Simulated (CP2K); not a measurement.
**CH4ClFOSi (SMILES C[Si](O)(F)Cl) at PM3**

What is the vertical ionisation energy of CH4ClFOSi at PM3? 

Program for the calculation: CP2K 2026.2.

7 further runs of the same task are left out: 2 that didn't finish, 5 set aside as unsound or not needed. Runs told in other sessions of the task aren't counted.

**1. Starting point**

CH4ClFOSi has 9 atoms, charge 0, and is taken as a singlet. As SMILES, `C[Si](O)(F)Cl`. The shape is that of a PBE0-D4/def2-TZVP optimisation. This is one conformer, not always the lowest.

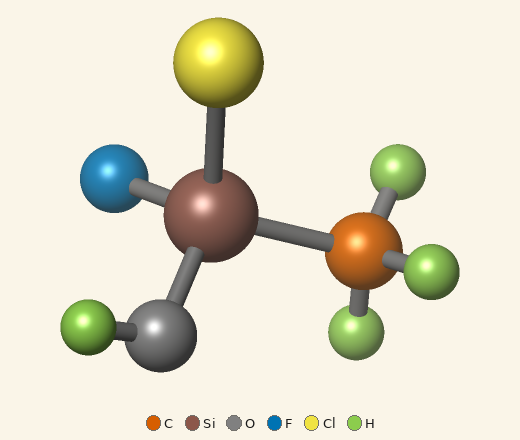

The structure, seen from a chosen angle (carbon orange, silicon brown, oxygen grey, fluorine blue, chlorine yellow, hydrogen green).

**2. A single-point energy at PM3**

The input, qs.inp:

```
&FORCE_EVAL
   METHOD QUICKSTEP
   &DFT
      CHARGE 0
      MULTIPLICITY 1
      &QS
         METHOD PM3
         EPS_DEFAULT 1.0E-10
         &SE
            &COULOMB
               CUTOFF [angstrom] 50
               RC_RANGE [angstrom] 0
            &END COULOMB
            &EXCHANGE
               CUTOFF [angstrom] 50
               RC_RANGE [angstrom] 0
            &END EXCHANGE
         &END SE
      &END QS
      ! cluster boundary conditions
      &POISSON
         PERIODIC NONE
         POISSON_SOLVER ANALYTIC
      &END POISSON
      &SCF
         SCF_GUESS ATOMIC
         EPS_SCF 1.0E-07
         MAX_SCF 150
         &DIAGONALIZATION
            ALGORITHM STANDARD
         &END DIAGONALIZATION
         &MIXING
            METHOD DIRECT_P_MIXING
            ALPHA 0.4
         &END MIXING
      &END SCF
      ! extra output
      &PRINT
         &MOMENTS
            PERIODIC F
            REFERENCE COM
            MAX_MOMENT 1
         &END MOMENTS
         &MO ON
            ENERGIES T
            OCCUPATION_NUMBERS T
            NDIGITS 6
            &EACH
               QS_SCF 0
            &END EACH
            ADD_LAST NUMERIC
         &END MO
         &HIRSHFELD OFF
         &END HIRSHFELD
      &END PRINT
   &END DFT
   ! structure
   &SUBSYS
      ! vacuum box
      &CELL
         ABC [angstrom] 15.7 15.3 14.9
         PERIODIC NONE
      &END CELL
      &COORD
         SCALED T
         C    0.42637261   0.45841830   0.54581544
         Si   0.53488854   0.48436601   0.50888926
         O    0.56589490   0.41214379   0.43610403
         F    0.59807325   0.48514379   0.59239262
         Cl   0.54304777   0.60718301   0.45472148
         H    0.38234713   0.46081699   0.48919128
         H    0.40510510   0.50503922   0.59652013
         H    0.42450000   0.39281699   0.57468792
         H    0.61765287   0.42185621   0.40347987
      &END COORD
   &END SUBSYS
&END FORCE_EVAL

&GLOBAL
   PROJECT qs
   RUN_TYPE ENERGY
   PRINT_LEVEL MEDIUM
&END GLOBAL
```

Run with:

```console
OMP_NUM_THREADS=1 cp2k.psmp -i qs.inp -o qs.out
```

Log (excerpt; [...] marks lines left out):

```text
CP2K| version string:                                       CP2K version 2026.2
[...]
 GLOBAL| Method name                                                        CP2K
[...]
 GLOBAL| Run type                                                         ENERGY
[...]
                             - Atoms:                                          9
[...]
                             - Spherical basis functions:                     24
[...]
 Number of electrons:                                                         32
[...]
     1 P_Mix/Diag. 0.40E+00    0.0     0.76743675       -42.5316702998 -4.25E+01
[...]
    21 DIIS/Diag.  0.38E-07    0.0     0.00000006       -48.1056971769  7.11E-15
  *** SCF run converged in    21 steps ***
  Core-core repulsion energy [eV]:                           2148.23466895239017
  Core Hamiltonian energy [eV]:                             -2139.12295791446195
  Two-electron integral energy [eV]:                        -2636.26860520971695
  Electronic energy [eV]:                                   -3457.25726051932043
  Total energy [eV]:                                        -1309.02259156693071
  Atomic reference energy [eV]:                              1299.17288571898212
  Heat of formation [kcal/mol]:                              -227.13963083298253
[...]
 SE_DIPOLE| Moment [Debye]          0.53854207       1.76692129      -0.27040886
 SE_DIPOLE| Derivative [a.u.]       0.00000000       0.00000000       0.00000000
 ENERGY| Total FORCE_EVAL ( QS ) energy [hartree]            -48.105697176865021
[...]
```

It took 0.95 s on 1 thread of Intel Xeon Platinum 8488C (Sapphire Rapids), shared host; peak memory 0.19 GiB.

**3. The doublet cation, same level**

The input, calc.inp:

```
&global
   project calc
   run_type ENERGY
   print_level MEDIUM
&end global
&force_eval
   method QS
   &dft
      charge 1
      multiplicity 2
      uks T
      &qs
         method PM3
         eps_default 1.0E-10
         &se
            &coulomb
               cutoff [angstrom] 50
               rc_range [angstrom] 0
            &end coulomb
            &exchange
               cutoff [angstrom] 50
               rc_range [angstrom] 0
            &end exchange
         &end se
      &end qs
      &poisson
         periodic NONE
         poisson_solver ANALYTIC
      &end poisson
      &scf
         scf_guess ATOMIC
         eps_scf 1.0E-07
         max_scf 40
         &ot
            minimizer CG
            preconditioner FULL_SINGLE_INVERSE
         &end ot
         &outer_scf
            eps_scf 1.0E-07
            max_scf 10
         &end outer_scf
      &end scf
      &print
         &moments
            periodic F
            reference COM
            max_moment 1
         &end moments
         &mo_cubes
            nlumo 3
            nhomo -1
            write_cube F
         &end mo_cubes
         &hirshfeld OFF
         &end hirshfeld
      &end print
   &end dft
   &subsys
      &cell
         abc 15.7 15.3 14.9
         periodic NONE
      &end cell
      &coord
         SCALED T
         C    0.42637261   0.45841830   0.54581544
         Si   0.53488854   0.48436601   0.50888926
         O    0.56589490   0.41214379   0.43610403
         F    0.59807325   0.48514379   0.59239262
         Cl   0.54304777   0.60718301   0.45472148
         H    0.38234713   0.46081699   0.48919128
         H    0.40510510   0.50503922   0.59652013
         H    0.42450000   0.39281699   0.57468792
         H    0.61765287   0.42185621   0.40347987
      &end coord
   &end subsys
&end force_eval
```

Run with:

```console
OMP_NUM_THREADS=1 cp2k.psmp -i calc.inp > calc.out 2>&1
```

Log (excerpt; [...] marks lines left out):

```text
CP2K| version string:                                       CP2K version 2026.2
[...]
 GLOBAL| Method name                                                        CP2K
[...]
 GLOBAL| Run type                                                         ENERGY
[...]
                             - Atoms:                                          9
[...]
                             - Spherical basis functions:                     24
[...]
 Number of electrons:                                                         16
[...]
     1 OT CG       0.80E-01    0.0     0.14225656       -42.6432609004 -4.26E+01
[...]
    13 OT CG       0.41E+00    0.0     0.00000007       -47.7300245196 -1.97E-12
  *** SCF run converged in    13 steps ***
  Core-core repulsion energy [eV]:                           2148.23466895239017
  Core Hamiltonian energy [eV]:                             -2094.02481168990334
  Two-electron integral energy [eV]:                        -2706.01975189501400
  Electronic energy [eV]:                                   -3447.03468763741057
  Total energy [eV]:                                        -1298.80001868502040
  Atomic reference energy [eV]:                              1299.17288571898212
  Heat of formation [kcal/mol]:                                 8.59851875286907
[...]
 SE_DIPOLE| Moment [Debye]          1.21079637      -2.03910683       1.42428931
 SE_DIPOLE| Derivative [a.u.]       0.00000000       0.00000000       0.00000000
 *** WARNING in qs_scf_post_se.F:140 :: Printing of MO cube files not ***
 *** implemented for Semi-Empirical method.                           ***
 ENERGY| Total FORCE_EVAL ( QS ) energy [hartree]            -47.730024519575778
[...]
```

Wall time 2.8 s (1 thread of Intel Xeon Platinum 8488C (Sapphire Rapids), shared host); peak memory 0.19 GiB.

**4. What came out**

Level: PM3.

| quantity | value |
| --- | --- |
| singlet CH4ClFOSi: total energy | -48.10570 Eh |
| singlet CH4ClFOSi: dipole moment | 1.87 D |
| singlet CH4ClFOSi: HOMO energy | -10.39 eV |
| singlet CH4ClFOSi: heat of formation | -227.1 kcal/mol |
| doublet cation: total energy | -47.73002 Eh |
| doublet cation: heat of formation | 8.6 kcal/mol |
| vertical ionisation energy (to the doublet cation) | 10.223 eV |

In words: The vertical ionisation energy comes to 10.22 eV (236 kcal/mol).
